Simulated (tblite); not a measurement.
C$_{6}$H$_{10}$GeN$_{2}$: geometry relaxation

The run: geometry relaxation of C$_{6}$H$_{10}$GeN$_{2}$, SMILES C=C[C@@H]1C[NH][GeH2][C@H]1C#N. Method and program: GFN2-xTB geometry optimisation, gas phase (tblite 0.8.0).

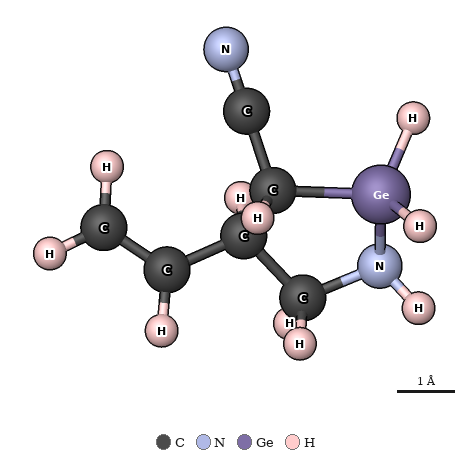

**Figure 1.** The input geometry (ball-and-stick view, seen at a tilt). Sticks mark near contacts.

**Key numbers**

| quantity | value |
| --- | --- |
| outcome | converged |
| total energy | −697.7154 eV |
| hardware | 1 CPU thread, shared host |
| wall time | 1.1 s |
| peak memory | 0.18 GiB |

**The input**
```
{"job": {"xc": "GFN2-xTB", "basis": "xTB", "kind": "relax"}, "charge": 0, "multiplicity": 1}
C      2.700000     0.388300    -0.635100
C      1.668900    -0.470500    -0.630500
C      0.458200    -0.251200     0.239800
C     -0.398400    -1.531900     0.335400
N     -1.684500    -1.260800     1.000000
Ge    -2.177600     0.413600     0.355700
C     -0.444400     0.870000    -0.335900
C     -0.041100     2.206200     0.138700
N      0.271600     3.249900     0.502900
H      3.558600     0.193700    -1.245900
H      2.666100     1.290700    -0.031800
H      1.748600    -1.379100    -1.221600
H      0.771300     0.015300     1.280000
H     -0.571200    -1.960100    -0.676600
H      0.148400    -2.291900     0.940700
H     -2.392300    -1.946000     0.656500
H     -2.591200     1.340200     1.534300
H     -3.221500     0.290500    -0.777500
H     -0.479400     0.842100    -1.436800
```

The first line tells a small driver script what to run in tblite; the rest is the geometry in Å.

Run as:
```bash
OMP_NUM_THREADS=1 python <driver script> task.json out
```

**Log**
```
step      E/eV     max force
  0    -697.28996    1.912
  1    -697.42857    1.228
  2    -697.48632    1.118
  3    -697.50380    2.008
  4    -697.54071    0.546
  5    -697.56061    0.398
  6    -697.58616    0.442
  7    -697.60418    0.475
  8    -697.62470    0.365
  9    -697.63820    0.344
 10    -697.64772    0.264
 11    -697.65338    0.192
 12    -697.65828    0.234
 13    -697.66309    0.191
 14    -697.66668    0.146
 15    -697.66867    0.089
 16    -697.66990    0.076
 17    -697.67116    0.092
 18    -697.67250    0.092
 19    -697.67359    0.070
 20    -697.67439    0.064
 21    -697.67507    0.062
 22    -697.67574    0.060
 23    -697.67635    0.067
 24    -697.67686    0.065
 25    -697.67737    0.071
 26    -697.67795    0.064
 27    -697.67856    0.057
 28    -697.67901    0.041
 29    -697.67929    0.035
 30    -697.67956    0.043
 31    -697.67992    0.052
 32    -697.68035    0.062
 33    -697.68079    0.050
 34    -697.68118    0.036
 35    -697.68152    0.038
 36    -697.68184    0.048
 37    -697.68218    0.048
 38    -697.68253    0.058
 39    -697.68289    0.051
 40    -697.68325    0.045
 41    -697.68358    0.049
 42    -697.68388    0.038
 43    -697.68414    0.042
 44    -697.68440    0.044
 45    -697.68467    0.042
 46    -697.68495    0.035
 47    -697.68525    0.043
 48    -697.68555    0.045
 49    -697.68584    0.045
 50    -697.68612    0.040
 51    -697.68646    0.049
 52    -697.68687    0.048
 53    -697.68735    0.058
 54    -697.68781    0.064
 55    -697.68823    0.061
 56    -697.68866    0.048
 57    -697.68917    0.071
 58    -697.68973    0.074
 59    -697.69028    0.056
 60    -697.69082    0.058
 61    -697.69154    0.100
 62    -697.69237    0.156
 63    -697.69363    0.160
 64    -697.69500    0.098
 65    -697.69584    0.319
 66    -697.69666    0.186
 67    -697.69757    0.148
 68    -697.69941    0.089
 69    -697.70067    0.079
 70    -697.70150    0.064
 71    -697.70223    0.134
 72    -697.70317    0.090
 73    -697.70459    0.079
 74    -697.70644    0.061
 75    -697.70692    0.056
 76    -697.70760    0.061
 77    -697.70805    0.077
 78    -697.70874    0.065
 79    -697.70939    0.063
 80    -697.70985    0.045
 81    -697.71007    0.042
 82    -697.71046    0.042
 83    -697.71073    0.039
 84    -697.71100    0.040
 85    -697.71126    0.043
 86    -697.71157    0.044
 87    -697.71193    0.059
 88    -697.71231    0.058
 89    -697.71266    0.048
 90    -697.71288    0.031
 91    -697.71305    0.026
 92    -697.71319    0.023
 93    -697.71332    0.024
 94    -697.71344    0.026
 95    -697.71355    0.027
 96    -697.71368    0.029
 97    -697.71378    0.018
 98    -697.71384    0.016
 99    -697.71389    0.018
100    -697.71393    0.023
101    -697.71397    0.019
102    -697.71401    0.013
103    -697.71403    0.013
104    -697.71406    0.013
105    -697.71409    0.017
106    -697.71413    0.016
107    -697.71418    0.014
108    -697.71422    0.015
109    -697.71427    0.017
110    -697.71432    0.016
111    -697.71438    0.017
112    -697.71441    0.011
113    -697.71443    0.011
114    -697.71445    0.010
115    -697.71448    0.015
116    -697.71452    0.018
117    -697.71457    0.016
118    -697.71460    0.014
119    -697.71463    0.014
120    -697.71466    0.013
121    -697.71469    0.013
122    -697.71471    0.012
123    -697.71474    0.014
124    -697.71477    0.017
125    -697.71481    0.018
126    -697.71484    0.013
127    -697.71488    0.016
128    -697.71494    0.022
129    -697.71500    0.054
130    -697.71506    0.082
131    -697.71513    0.034
132    -697.71520    0.026
133    -697.71524    0.032
134    -697.71531    0.033
135    -697.71535    0.014
136    -697.71537    0.010
137    -697.71538    0.009
138    -697.71539    0.010
139    -697.71540    0.009
140    -697.71541    0.007
141    -697.71541    0.005
142    -697.71541    0.003
143    -697.71542    0.003
144    -697.71542    0.003
```

**Trajectory as extended XYZ (Å, eV, eV/Å), 6 of the 12 frames kept, from step=0 to step=144**
```
19
Properties=species:S:1:pos:R:3:forces:R:3 step=0 energy=-697.28996
C     2.7000    0.3883   -0.6351   -1.1270  -0.6230   0.1690
C     1.6689   -0.4705   -0.6305    1.1210   0.7470   0.4240
C     0.4582   -0.2512    0.2398   -0.0250  -0.4240   0.0740
C    -0.3984   -1.5319    0.3354    0.2980  -0.6890   0.0820
N    -1.6845   -1.2608    1.0000   -0.5520  -0.1140  -0.9200
Ge   -2.1776    0.4136    0.3557   -1.6790   0.2390   0.8820
C    -0.4444    0.8700   -0.3359    1.1630   1.2190   0.1900
C    -0.0411    2.2062    0.1387    0.0470  -0.6810  -0.6030
N     0.2716    3.2499    0.5029   -0.2180  -0.6380  -0.1350
H     3.5586    0.1937   -1.2459    0.1480   0.1680  -0.0360
H     2.6661    1.2907   -0.0318    0.1420  -0.2270  -0.2410
H     1.7486   -1.3791   -1.2216   -0.3090   0.1710   0.1000
H     0.7713    0.0153    1.2800   -0.2240  -0.0260  -0.6960
H    -0.5712   -1.9601   -0.6766    0.2960   0.2260   0.3430
H     0.1484   -2.2919    0.9407   -0.2400   0.3450  -0.3720
H    -2.3923   -1.9460    0.6565    0.7960   0.3940   0.6630
H    -2.5912    1.3402    1.5343   -0.0590  -0.4470  -0.5330
H    -3.2215    0.2905   -0.7775    0.0820   0.2120   0.3670
H    -0.4794    0.8421   -1.4368    0.3430   0.1470   0.2430
19
Properties=species:S:1:pos:R:3:forces:R:3 step=26 energy=-697.67795
C     2.7068    0.3996   -0.6106   -0.0060  -0.0210   0.0220
C     1.6971   -0.4515   -0.5858   -0.0280   0.0180  -0.0490
C     0.4476   -0.2692    0.2269    0.0410  -0.0260   0.0120
C    -0.3920   -1.5483    0.2868    0.0050   0.0170  -0.0060
N    -1.6835   -1.2047    0.8697   -0.0170   0.0260   0.0120
Ge   -2.2638    0.4352    0.3324    0.0020  -0.0370   0.0110
C    -0.4315    0.8637   -0.3559    0.0220  -0.0350   0.0170
C     0.0164    2.1466    0.0760    0.0050   0.0610  -0.0200
N     0.3461    3.1743    0.4593    0.0190  -0.0040  -0.0050
H     3.5671    0.2344   -1.2382   -0.0210   0.0130   0.0300
H     2.7155    1.2963   -0.0115   -0.0170  -0.0330  -0.0040
H     1.7129   -1.3342   -1.2139    0.0230   0.0160  -0.0070
H     0.7091    0.0127    1.2523   -0.0180   0.0130   0.0200
H    -0.4862   -1.9732   -0.7225    0.0050  -0.0130  -0.0090
H     0.1047   -2.2884    0.9228    0.0040   0.0070  -0.0310
H    -2.2933   -2.0036    0.9556   -0.0010   0.0130   0.0010
H    -2.7294    1.1882    1.5459   -0.0190   0.0080  -0.0110
H    -3.3361    0.4984   -0.7463    0.0220  -0.0120   0.0260
H    -0.4176    0.8332   -1.4504   -0.0190  -0.0110  -0.0110
19
Properties=species:S:1:pos:R:3:forces:R:3 step=52 energy=-697.68687
C     2.7181    0.3990   -0.5350    0.0000   0.0020  -0.0020
C     1.6896   -0.4258   -0.6054   -0.0070  -0.0050   0.0020
C     0.4420   -0.2728    0.2127    0.0000  -0.0210   0.0080
C    -0.4021   -1.5473    0.2624   -0.0160  -0.0080   0.0020
N    -1.6605   -1.2003    0.9134   -0.0120   0.0390   0.0180
Ge   -2.2612    0.4279    0.3647   -0.0400  -0.0130  -0.0220
C    -0.4434    0.8568   -0.3643   -0.0250  -0.0130  -0.0150
C     0.0483    2.1452   -0.0009   -0.0240   0.0200   0.0100
N     0.4328    3.1756    0.3180   -0.0060   0.0090   0.0070
H     3.5834    0.2808   -1.1643    0.0070   0.0030   0.0130
H     2.7265    1.2364    0.1434    0.0210  -0.0210   0.0110
H     1.6928   -1.2459   -1.3127   -0.0160   0.0020   0.0030
H     0.6948    0.0053    1.2413    0.0200  -0.0100   0.0070
H    -0.5494   -1.9327   -0.7562    0.0320  -0.0180  -0.0250
H     0.1072   -2.3191    0.8467    0.0320   0.0150   0.0000
H    -2.2691   -1.9945    1.0413    0.0140   0.0070  -0.0130
H    -2.7559    1.1890    1.5603    0.0070   0.0100   0.0120
H    -3.3355    0.4382   -0.7155    0.0290   0.0190   0.0270
H    -0.4683    0.7936   -1.4573   -0.0160  -0.0170  -0.0420
19
Properties=species:S:1:pos:R:3:forces:R:3 step=91 energy=-697.71305
C     2.8287    0.2010   -0.3089   -0.0120  -0.0130  -0.0120
C     1.6624   -0.2946   -0.6770   -0.0110   0.0070   0.0020
C     0.4163   -0.1851    0.1401   -0.0190   0.0060   0.0100
C    -0.3460   -1.5076    0.2449    0.0040  -0.0080   0.0070
N    -1.6149   -1.2178    0.9040    0.0090  -0.0070   0.0030
Ge   -2.2797    0.4090    0.4332    0.0150  -0.0070  -0.0040
C    -0.5477    0.8588   -0.4679   -0.0070   0.0030  -0.0010
C    -0.0934    2.1917   -0.2383    0.0020  -0.0020   0.0080
N     0.2650    3.2580   -0.0247   -0.0050  -0.0030  -0.0010
H     3.6993    0.1329   -0.9373    0.0240  -0.0060   0.0040
H     2.9542    0.7035    0.6358    0.0130   0.0060  -0.0100
H     1.5478   -0.7892   -1.6340    0.0050   0.0140  -0.0070
H     0.6641    0.1405    1.1557    0.0050   0.0080   0.0040
H    -0.4726   -1.9452   -0.7558   -0.0140   0.0090   0.0020
H     0.2253   -2.2164    0.8517    0.0090  -0.0110  -0.0010
H    -2.1879   -2.0382    1.0278    0.0000   0.0140  -0.0100
H    -2.6003    1.1795    1.6822   -0.0210   0.0070   0.0140
H    -3.4834    0.4227   -0.4899   -0.0050   0.0050  -0.0140
H    -0.6469    0.7058   -1.5490    0.0100  -0.0220   0.0060
19
Properties=species:S:1:pos:R:3:forces:R:3 step=117 energy=-697.71457
C     2.8446    0.1654   -0.3044   -0.0010   0.0080   0.0010
C     1.6595   -0.2768   -0.6798   -0.0040  -0.0130  -0.0050
C     0.4196   -0.1694    0.1480   -0.0050   0.0100  -0.0080
C    -0.3367   -1.4970    0.2516    0.0030   0.0080   0.0030
N    -1.6062   -1.2160    0.9143    0.0010   0.0020   0.0020
Ge   -2.2850    0.4049    0.4369    0.0000  -0.0090  -0.0090
C    -0.5534    0.8647   -0.4600   -0.0120   0.0070   0.0000
C    -0.1140    2.2050   -0.2475    0.0130  -0.0080   0.0060
N     0.2301    3.2794   -0.0520   -0.0010   0.0010   0.0060
H     3.7087    0.0909   -0.9418    0.0000  -0.0040   0.0030
H     2.9966    0.6308    0.6553    0.0020  -0.0020   0.0020
H     1.5260   -0.7302   -1.6550   -0.0030   0.0030   0.0000
H     0.6725    0.1577    1.1619    0.0000  -0.0040  -0.0070
H    -0.4657   -1.9287   -0.7514    0.0000   0.0020   0.0070
H     0.2401   -2.2067    0.8525   -0.0030  -0.0010  -0.0010
H    -2.1792   -2.0385    1.0249    0.0110   0.0010   0.0010
H    -2.6380    1.1652    1.6847   -0.0010   0.0030  -0.0040
H    -3.4747    0.4108   -0.5066   -0.0010  -0.0020   0.0020
H    -0.6545    0.6980   -1.5392    0.0030  -0.0030   0.0030
19
Properties=species:S:1:pos:R:3:forces:R:3 step=144 energy=-697.71542
C     2.8512    0.1336   -0.3165   -0.0010   0.0000   0.0000
C     1.6536   -0.2705   -0.6953    0.0000   0.0010   0.0000
C     0.4221   -0.1560    0.1438   -0.0010   0.0000   0.0000
C    -0.3289   -1.4854    0.2632    0.0000   0.0010   0.0000
N    -1.5939   -1.2023    0.9325    0.0000  -0.0010  -0.0010
Ge   -2.2947    0.3965    0.4168    0.0020   0.0000   0.0000
C    -0.5568    0.8757   -0.4585    0.0000  -0.0010   0.0010
C    -0.1273    2.2148   -0.2175    0.0000   0.0000   0.0000
N     0.2084    3.2864    0.0055    0.0000  -0.0010   0.0000
H     3.7105    0.0507   -0.9595    0.0000   0.0000   0.0000
H     3.0196    0.5720    0.6531    0.0010   0.0000   0.0010
H     1.5033   -0.6982   -1.6795    0.0010   0.0000  -0.0010
H     0.6859    0.1751    1.1534    0.0000  -0.0010  -0.0010
H    -0.4632   -1.9253   -0.7354    0.0000  -0.0010   0.0020
H     0.2541   -2.1888    0.8654    0.0000   0.0030  -0.0010
H    -2.1547   -2.0288    1.0708   -0.0010  -0.0010   0.0000
H    -2.6894    1.1687    1.6439   -0.0010   0.0010   0.0000
H    -3.4641    0.3659   -0.5524    0.0000   0.0000   0.0000
H    -0.6455    0.7252   -1.5410    0.0000   0.0000   0.0020
```

Hardware: one thread of Arm Neoverse V1. The machine was shared with other jobs.
